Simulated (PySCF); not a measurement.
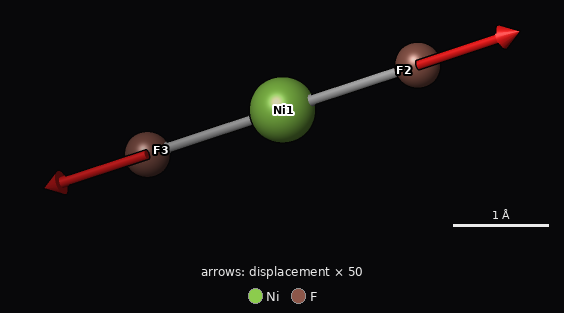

This is a relaxation of NiF2 (multiplicity 3). The starting structure is drawn; red arrows show the displacements, 50 times their true length. The two geometries are superimposed by the best rigid fit.

The picture is a ball-and-stick view, seen at a tilt.

The start comes from GFN2-xTB.

Method: PySCF 2.14.0, density-fitted response routines, PBE0-D3(BJ)/def2-SVP geometry optimisation, gas phase. 

### Which element moves most?

Fluorine: up to 0.026 Å, against 0.000 Å for nickel.

### Describe the change and its energy.

The largest moves after the best rigid fit, 0.026 Å, are those of F2 and F3. Ni stays in place. Near-neighbour distances that change, for instance: Ni1–F2 1.677 → 1.703 Å. The energy falls by 1.98 kJ/mol in 3 geometry steps. The largest force component goes from 0.77 to 0.0042 eV/Å. The run took of the order of 8 core-seconds on a shared host.
